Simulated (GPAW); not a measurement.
# Near-edge structure at the S K edge of ZrS (Fm-3m), part 2 of 3

What does one-electron theory with a core hole give for the S K edge of ZrS (Fm-3m)?

GPAW 26.7.0; X-ray absorption from dipole matrix elements to empty bands, plane-wave PAW LDA.

So far. Step 2 (Ground state of the crystal): The mesh shows no gap, so the system is treated as a metal and the core electron is put at the Fermi level (neutral cell). Step 3 (Spectrum without a core hole, S atom 2): Main maxima below 24 eV (height): 1.7 eV (1.31), 5.4 eV (1.30), 7.5 eV (1.90), 12.6 eV (0.91) and 18.0 eV (0.91). A K edge sees empty p states; the first features are S p mixed into the empty d states of the Zr neighbours, and the broad ones above probably into the cations' higher empty bands.

The database entry behind the starting cell differs from later determinations by our own check (an axis about 1.9 % long against later determinations), so it need not match the best structure at ambient conditions.

**5. Spectrum with XCH, S atom 2**

The holes are 7.4 Å apart. In GPAW the data set carries the hole's charge, so charge=0 means a charged cell and charge=-1 a neutral one. The excited electron is kept in the cell, where it fills the lowest empty states and screens the hole. After the field has converged, empty bands are computed with the density fixed and the dipole matrix elements are summed.

Input file xas.py:

```python
import numpy as np
from ase import Atoms
from ase.parallel import parprint, paropen
from gpaw import GPAW, PW, FermiDirac, Mixer, MixerDif, setup_paths
from gpaw.test import gen
setup_paths.insert(0, '.')
gen('S', name='fch1s', xcname='LDA', corehole=(1, 0, 1), write_xml=True)
from gpaw.mpi import world
world.barrier()

atoms = Atoms('Zr8S8',
    cell=[[0, 5.25, 5.25],
     [5.25, 0, 5.25],
     [5.25, 5.25, 0]],
    scaled_positions=[[0, 0, 0],
     [0, 0, 0.5],
     [0, 0.5, 0],
     [0.5, 0, 0],
     [0, 0.5, 0.5],
     [0.5, 0, 0.5],
     [0.5, 0.5, 0],
     [0.5, 0.5, 0.5],
     [0.25, 0.25, 0.25],
     [0.25, 0.25, 0.75],
     [0.25, 0.75, 0.25],
     [0.75, 0.25, 0.25],
     [0.25, 0.75, 0.75],
     [0.75, 0.25, 0.75],
     [0.75, 0.75, 0.25],
     [0.75, 0.75, 0.75]],
    pbc=True)
atoms.calc = calc = GPAW(legacy_gpaw=True, mode=PW(430), xc='LDA', setups={8: 'fch1s'},
    kpts={'size': (4, 4, 4), 'gamma': True}, occupations=FermiDirac(0.1),
    charge=-1, mixer=Mixer(0.1, 5, 50), maxiter=150,
    convergence={'density': 0.0001}, txt='scf.txt')
energy = atoms.get_potential_energy() + calc.get_reference_energy()
ef = calc.get_fermi_level()
out = dict(energy=energy, fermi=ef, forces=atoms.get_forces().tolist())
parprint(f'all-electron energy {energy:.4f} eV, Fermi level {ef:.4f} eV')
ev = np.array([[calc.get_eigenvalues(k, s) for k in range(len(calc.get_ibz_k_points()))] for s in range(calc.get_number_of_spins())])
out['homo'], out['lumo'], out['counts'] = ev[ev < ef].max(), ev[ev > ef].min(), sorted(set((ev < ef).sum((0, 2)).tolist()))
out['filled'] = (ev[:, 0] < ef).sum(1).tolist()

from ase.units import Ha
from gpaw.xas import dipole_matrix_elements
nb = int(calc.get_number_of_electrons() / 2) + 215
top, nb = nb, nb + 8 + nb // 12
nscf = calc.fixed_density(kpts={'size': (5, 5, 5), 'gamma': True}, nbands=nb,
    convergence={'bands': top, 'eigenstates': 1e-5}, maxiter=60, txt='nscf.txt')
cell = atoms.cell.array
ops = [cell.T @ U.T @ np.linalg.inv(cell.T) for U in nscf.wfs.kd.symmetry.op_scc]
E = np.arange(-6, 34, 0.1)
fwhm = np.interp(E, [4, 25], [0.9, 3.5])
Y, X, zero, highest = 0, 0, 1e9, 1e9
for spin in range(nscf.get_number_of_spins()):
    wfs = nscf.wfs
    A = dipole_matrix_elements(wfs.setups[8])
    eps = np.zeros((wfs.kd.nibzkpts, nb))
    d = np.zeros((3, A.shape[1], wfs.kd.nibzkpts, nb), complex)
    for kpt in wfs.kpt_u:
        if kpt.s == spin and 8 in kpt.P_ani:
            eps[kpt.k] = kpt.eps_n * Ha
            d[:, :, kpt.k] = (kpt.weight * wfs.nspins / 2) ** 0.5 * np.inner(A, kpt.P_ani[8])
    world.sum(eps)
    world.sum(d)
    T = np.einsum('amkn,bmkn->abkn', d, d.conj()).real
    T = sum(np.einsum('ai,ijkn,bj->abkn', R, T, R) for R in ops) / len(ops)
    empty = eps > ef
    zero, highest = min(zero, eps[empty].min()), min(highest, eps[:, top - 1].min())
    lines = [(eps, T, empty)] if spin == 0 else lines + [(eps, T, empty)]
for eps, T, empty in lines:
    f = np.einsum('aakn->akn', T).reshape(3, -1)
    x = eps.ravel() - zero
    w = np.interp(x, E, fwhm) / 2.35482
    g = np.exp(-0.5 * ((E[:, None] - x) / w) ** 2) / (w * (2 * np.pi) ** 0.5)
    Y = Y + (f * empty.ravel()) @ g.T
    X = X + (f * ~empty.ravel()) @ g.T
out.update(E=E.round(2).tolist(), xas=Y.tolist(), xes=X.tolist(), zero=zero, valid=highest - zero, nk=len(eps), nb=nb)
for i in range(0, len(E), 10):
    parprint(f'{E[i]:7.2f}', *(f'{v:10.3e}' for v in Y[:, i]))
import json
with paropen('out.json', 'w') as f:
    json.dump(out, f)
```

On the command line:

```console
> OMP_NUM_THREADS=1 mpirun -n 4 gpaw python xas.py
```

Numbers of over 12 decimals in the logs are rounded to 6 here.

Log:

```text
Input parameters:
  charge: -1
  convergence: {density: 0.0001}
  kpts: {gamma: True,
         size: (4, 4, 4)}
  maxiter: 150
  mixer: {backend: pulay,
          beta: 0.1,
          method: separate,
          nmaxold: 5,
          weight: 50}
  mode: {ecut: 430.0,
         name: pw}
  occupations: {fixmagmom: False,
                name: fermi-dirac,
                width: 0.1}
  setups: {8: fch1s}

Initialize ...

[... PAW data sets ...]

Reference energy: -866404.143246  # eV

Spin-paired calculation

[... convergence settings ...]
Symmetries present (total): 24
  [... symmetry matrices ...]

64 k-points: 4 x 4 x 4 Monkhorst-Pack grid + [1/8,1/8,1/8]
8 k-points in the irreducible part of the Brillouin zone
       k-points in crystal coordinates                weights
   0:     0.00000000    0.00000000    0.00000000          1/64
   1:     0.25000000    0.25000000    0.00000000          6/64
   2:     0.25000000    0.25000000    0.25000000          8/64
   3:     0.50000000    0.25000000   -0.25000000          6/64
   4:     0.50000000    0.25000000    0.25000000         12/64
   5:     0.50000000    0.50000000    0.00000000          3/64
   6:     0.50000000    0.50000000    0.25000000         24/64
   7:     0.50000000    0.50000000    0.50000000          4/64

Wave functions: Plane wave expansion
  Cutoff energy: 430.000 eV
  Number of coefficients (min, max): 5836, 5961
  Pulay-stress correction: 0.000000 eV/Ang^3 (de/decut=0.000000)
  Using FFTW library
  Wavefunction extrapolation:
    Improved wavefunction reuse through dual PAW basis

Occupation numbers: Fermi-Dirac:
  width: 0.1000  # eV

Eigensolver
   Davidson(niter=2)

Densities:
  Coarse grid: 36*36*36 grid
  Fine grid: 72*72*72 grid
  Total Charge: 0.000000

Density mixing:
  Method: separate
  Backend: pulay
  Linear mixing parameter: 0.1
  old densities: 5
  Width of damping distribution: 1.1
  Damping of long wavelength oscillations: 50

[... Hamiltonian set-up ...]
Number of atoms: 16
Number of atomic orbitals: 136
Number of bands in calculation: 91
Number of valence electrons: 145
Bands to converge: occupied

... initialized

Initializing position-dependent things.

Density initialized from atomic densities
Creating initial wave functions:
  91 bands from LCAO basis set

                               S
                       S

                         S

                 S     Zr    S
               Zr    S

                 Zr    S
         Zr    S     Zr

             Zr

               Zr
       Zr

Atomic positions and initial magnetic moments

Positions:
   0 Zr     0.000000    0.000000    0.000000    ( 0.0000,  0.0000,  0.0000)
   1 Zr     2.625000    2.625000    0.000000    ( 0.0000,  0.0000,  0.0000)
   2 Zr     2.625000    0.000000    2.625000    ( 0.0000,  0.0000,  0.0000)
   3 Zr     0.000000    2.625000    2.625000    ( 0.0000,  0.0000,  0.0000)
   4 Zr     5.250000    2.625000    2.625000    ( 0.0000,  0.0000,  0.0000)
   5 Zr     2.625000    5.250000    2.625000    ( 0.0000,  0.0000,  0.0000)
   6 Zr     2.625000    2.625000    5.250000    ( 0.0000,  0.0000,  0.0000)
[...]
13 S      5.250000    7.875000    5.250000    ( 0.0000,  0.0000,  0.0000)
  14 S      5.250000    5.250000    7.875000    ( 0.0000,  0.0000,  0.0000)
  15 S      7.875000    7.875000    7.875000    ( 0.0000,  0.0000,  0.0000)

Unit cell:
           periodic     x           y           z      points  spacing
  1. axis:    yes    0.000000    5.250000    5.250000    36     0.1684
  2. axis:    yes    5.250000    0.000000    5.250000    36     0.1684
  3. axis:    yes    5.250000    5.250000    0.000000    36     0.1684

  Lengths:   7.424621   7.424621   7.424621
  Angles:   60.000000  60.000000  60.000000

Effective grid spacing dv^(1/3) = 0.1837

iter:   1  -141.570089
iter:   2  -139.309603   -0.50  -1.29
iter:   3  -137.518465   -0.61  -1.39
iter:   4  -137.467900   -1.54  -1.58
iter:   5  -137.420924   -1.83  -1.67
iter:   6  -137.590892   -1.67  -1.80
iter:   7  -137.543654   -1.85  -2.18
iter:   8  -137.455032   -2.47  -2.23
iter:   9  -137.456013   -2.86  -2.63
iter:  10  -137.453865c  -3.86  -2.84
iter:  11  -137.453605c  -4.33  -3.09
iter:  12  -137.453615c  -4.42  -3.33
iter:  13  -137.453524c  -5.09  -3.58
iter:  14  -137.453540c  -5.47  -3.71
iter:  15  -137.453593c  -5.76  -3.81
iter:  16  -137.453582c  -5.36  -3.98
iter:  17  -137.453571c  -6.45  -4.50c
iter:  18  -137.453564c  -6.52  -4.76c
iter:  19  -137.453562c  -6.83  -4.85c
iter:  20  -137.453559c  -7.18  -4.96c
iter:  21  -137.453561c  -7.46c -5.13c

Converged after 21 iterations.

Dipole moment: (-0.300499, -0.300499, -0.300499) |e|*Ang

Energy contributions relative to reference atoms: (reference = -866404.143246)

Kinetic:        +52.806922
Potential:      -54.283091
External:        +0.000000
XC:            -137.504695
Entropy (-ST):   -0.442366
Local:           +1.748486
SIC:             +0.000000
--------------------------
Free energy:   -137.674744
Extrapolated:  -137.453561

Showing only first 2 kpts
 Kpt  Band  Eigenvalues  Occupancy
  0    70     10.31382    1.99890
  0    71     10.31382    1.99890
  0    72     11.47824    0.03140
  0    73     11.47824    0.03140

  1    70     10.55430    1.98789
  1    71     11.24564    0.28068
  1    72     11.29960    0.17382
[...]
Fermi level: 11.06440

No gap
No difference between direct/indirect transitions

Forces in eV/Ang:
  0 Zr   -0.00000    0.00000   -0.00000
  1 Zr    0.00000    0.00000   -0.47660
  2 Zr    0.00000   -0.47660   -0.00000
  3 Zr   -0.47660   -0.00000   -0.00000
  4 Zr    0.47660    0.00000   -0.00000
  5 Zr    0.00000    0.47660    0.00000
  6 Zr   -0.00000    0.00000    0.47660
[...]
13 S    -0.00000   -0.00000    0.00000
 14 S    -0.00000    0.00000   -0.00000
 15 S     0.00000   -0.00000   -0.00000
Scalar-relativistic atomic LDA calculation for S (Sulfur, Z=16)
Core hole in 1s state (1s occupation: 1.0)
450 radial gridpoints.
|------------------------------------------------|
|------------------------------------------------|
[... the atom generator's iteration count ...]

Energy contributions:
-------------------------
Kinetic:     +307.027779
XC:           -20.036781
Potential:   -593.463960
-------------------------
Total:       -306.472962

state      eigenvalue         ekin         rmax
-----------------------------------------------
1s^1.0 :   -94.587655   125.271961        0.063
2s^2.0 :    -9.346963    20.537295        0.374
2p^6.0 :    -7.528664    20.376522        0.303
3s^2.0 :    -1.141348     3.532854        1.290
3p^4.0 :    -0.722112     2.839097        1.384
-----------------------------------------------
(units: Bohr and Hartree)

Generating PAW setup
Kinetic energy of the core from tauc = 289.375410
Cutoffs:
rc(s)=1.840
rc(p)=1.850
rc(d)=1.700
rc(vbar)=1.720
rc(comp)=1.430
rc(nct)=1.850

Kinetic energy of the core states: 288.605682
Charge: 1.0
Core electrons: 9.0
Valence electrons: 6.0
Pseudo-core charge: 0.024693
Shape function alpha=4.890
Pseudo-electron charge 6.344591
state    eigenvalue         norm
--------------------------------
3s(2) :    -1.141348     1.235204
*s    :    -0.141348
3p(4) :    -0.722112     0.962372
*p    :     0.277888
*d    :     0.000000
--------------------------------

Diagonalizing with gridspacing h=0.050

state   all-electron     PAW
-------------------------------
3s:      -1.141348    -1.142157
3p:      -0.722112    -0.722797
*d:                   -0.153507
*f:                   -0.016109
-------------------------------
all-electron energy -866541.5968 eV, Fermi level 11.0644 eV
[...]
31.00  2.334e-06  2.334e-06  2.334e-06
  32.00  1.906e-06  1.906e-06  1.906e-06
  33.00  1.788e-06  1.788e-06  1.788e-06
```

Run time: 4.9 min. Hardware: 4 MPI ranks of Arm Neoverse V2, shared host; peak memory 0.47 GiB; 20 min of CPU time.

The S K spectrum, S atom 2, excited-electron core hole (neutral cell) (energy from the lowest empty level; intensity scaled to a mean of 1 over the first 20 eV):

```
E (eV)  intensity
  -2.0       0.00
  -0.5       0.09
   1.0       1.52
   2.5       0.95
   4.0       1.34
   5.5       1.46
   7.0       1.65
   8.5       1.24
  10.0       0.57
  11.5       0.68
  13.0       0.71
  14.5       0.64
  16.0       0.77
  17.5       0.93
  19.0       0.76
  20.5       0.65
  22.0       0.74
  23.5       0.82
  25.0       0.92
  26.5       1.31
  28.0       1.55
  29.5       1.27
  31.0       0.86
```

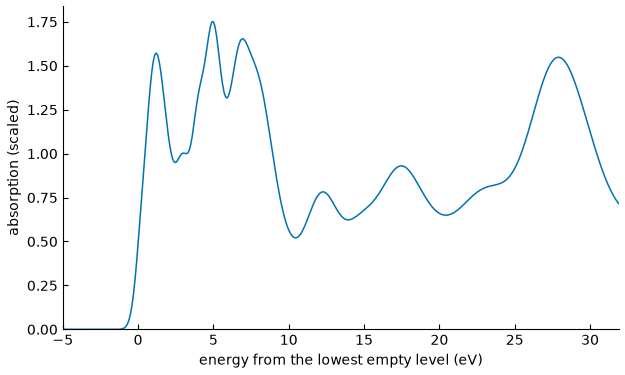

The S K edge, S atom 2, excited-electron core hole (neutral cell): main maxima at 1.2, 5.0 and 6.9 eV.

Main maxima below 24 eV (height): 1.2 eV (1.57), 5.0 eV (1.75), 6.9 eV (1.65), 12.3 eV (0.78) and 17.5 eV (0.93). 

The total-energy difference is 2475.36 eV. One term is added: -16.82 eV, since the hole is spin-paired here and a spin-polarised one costs that much less in the free atom (computed apart). The photon energy is then 2458.54 eV. The functional leaves an error in such absolute values: in the free atom LDA prices this hole 9.1 eV below PBE (computed apart), and PBE is itself good to a few eV.

**6. Spectrum with HCH, S atom 2**

The holes are 7.4 Å apart. The data set carries half a charge, which charge=0 leaves uncompensated but for the background. Half a hole is Slater's transition state, a compromise that weakens the attraction. After the field has converged, empty bands are computed with the density fixed and the dipole matrix elements are summed.

Changed against the first core-hole run: core hole from full to half.

xas.py, as its differences from that of step 5:

```diff
@@ -6,3 +6,3 @@
 setup_paths.insert(0, '.')
-gen('S', name='fch1s', xcname='LDA', corehole=(1, 0, 1), write_xml=True)
+gen('S', name='hch1s', xcname='LDA', corehole=(1, 0, 0.5), write_xml=True)
 from gpaw.mpi import world
@@ -31,5 +31,5 @@
     pbc=True)
-atoms.calc = calc = GPAW(legacy_gpaw=True, mode=PW(430), xc='LDA', setups={8: 'fch1s'},
+atoms.calc = calc = GPAW(legacy_gpaw=True, mode=PW(430), xc='LDA', setups={8: 'hch1s'},
     kpts={'size': (4, 4, 4), 'gamma': True}, occupations=FermiDirac(0.1),
-    charge=-1, mixer=Mixer(0.1, 5, 50), maxiter=150,
+    charge=0, mixer=Mixer(0.1, 5, 50), maxiter=150,
     convergence={'density': 0.0001}, txt='scf.txt')
```

Log:

```text
Input parameters:
  convergence: {density: 0.0001}
  kpts: {gamma: True,
         size: (4, 4, 4)}
  maxiter: 150
  mixer: {backend: pulay,
          beta: 0.1,
          method: separate,
          nmaxold: 5,
          weight: 50}
  mode: {ecut: 430.0,
         name: pw}
  occupations: {fixmagmom: False,
                name: fermi-dirac,
                width: 0.1}
  setups: {8: hch1s}

Initialize ...

[...]
*p    :     0.525881
*d    :     0.000000
--------------------------------

Diagonalizing with gridspacing h=0.050

state   all-electron     PAW
-------------------------------
3s:      -0.872749    -0.873465
3p:      -0.474119    -0.474660
*d:                   -0.023368
*f:                    0.031416
-------------------------------
all-electron energy -867805.5936 eV, Fermi level 11.0059 eV
[...]
32.00  2.418e-06  2.418e-06  2.418e-06
  33.00  2.112e-06  2.112e-06  2.112e-06
[key lines of the parts left out:]
Converged after 21 iterations.
Dipole moment: (-0.132860, -0.132860, -0.132860) |e|*Ang
Free energy:   -136.967595
Fermi level: 11.00590
```

The job ended after 5 min (4 MPI ranks; peak memory 0.46 GiB).

```csv
E (eV),first run,this run
-2.0,0.00,0.00
-1.0,0.00,0.00
0.0,0.49,0.47
1.0,1.52,1.22
2.0,1.11,1.23
3.0,1.00,0.95
4.0,1.34,1.10
5.0,1.75,1.50
6.0,1.33,1.33
7.0,1.65,1.76
8.0,1.44,1.61
9.0,0.96,1.23
10.0,0.57,0.70
11.0,0.58,0.60
12.0,0.77,0.79
13.0,0.71,0.78
14.0,0.62,0.62
15.0,0.68,0.63
16.0,0.77,0.72
17.0,0.91,0.86
18.0,0.90,0.91
19.0,0.76,0.79
20.0,0.66,0.65
21.0,0.67,0.62
22.0,0.74,0.67
23.0,0.81,0.73
24.0,0.83,0.75
25.0,0.92,0.79
26.0,1.16,0.96
27.0,1.44,1.24
28.0,1.55,1.46
29.0,1.40,1.47
30.0,1.13,1.28
31.0,0.86,1.02
```

The scaled spectrum changes by 12 % r.m.s. Another feature, at 7.2 eV (1.78), becomes the highest below 16 eV; the one at 5.0 eV (1.75) is now at 5.2 eV (1.55).

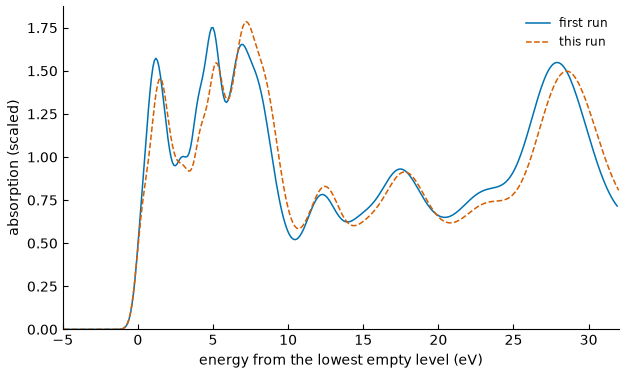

The effect of the change (core hole from full to half).

(Part 2 of 3 ends here.)

[Banner, clock and machine lines of the logs are left out without a mark of their own.]

[Logs are printed without paths, hosts, clocks, repeated set-up lines and the standing remarks that a program may print on its own settings, such as how far it seeks lower states.]

[Hosts, paths, dates, database ids (printed as entryN), source tags and the programs' standing remarks are cut or masked in the printed files.]

[Lists of maxima count a maximum above −3 eV only where it reaches 4 % of the highest in the window and stands out from its surroundings by 2 % of it (1.5 % where it reaches 55 %); shoulders and weaker maxima are passed over, and of the rest the first, up to two pre-edge ones and the few strongest are named.]
